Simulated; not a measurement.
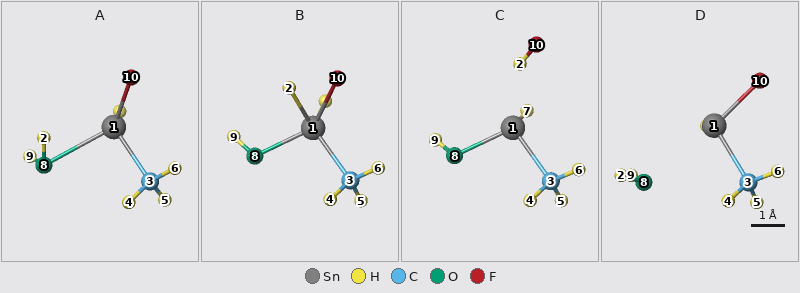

4 geometries from a converged minimum-energy path of CH6FOSn (multiplicity 2), made up at the start of CH₄FSn and H₂O, shuffled. The picture is a ball-and-stick view, seen at a tilt.

The calculation used UKS PBE-D4/def2-mTZVP. Set-up: 5 movable images; climbing image; force threshold 0.03 eV/Å; iteration limit 60; starting path through a guess of the saddle point.

Which frame is the transition state?

B. In order along the path, whose images run from 0 to 6: D (image 0, 0.0 kJ/mol), A (image 2, +52.0 kJ/mol), B (image 4, +166.9 kJ/mol), C (image 6, +59.4 kJ/mol). Breaking: H2–O8 (0.98 → 2.84 at the top → 3.98 Å), Sn1–F10 (2.01 → 2.19 at the top → 3.51 Å). Forming: H2–F10 (5.24 → 1.53 at the top → 0.95 Å), Sn1–O8 (2.83 → 2.03 at the top → 2.02 Å).

Limits of the set-up: the start holds two separate molecules, 2.8 Å apart at their closest, whose relative position is a soft coordinate.

The run took 3.2 min on 4 threads of Arm Neoverse V2, on a shared host, peak memory 0.23 GiB.
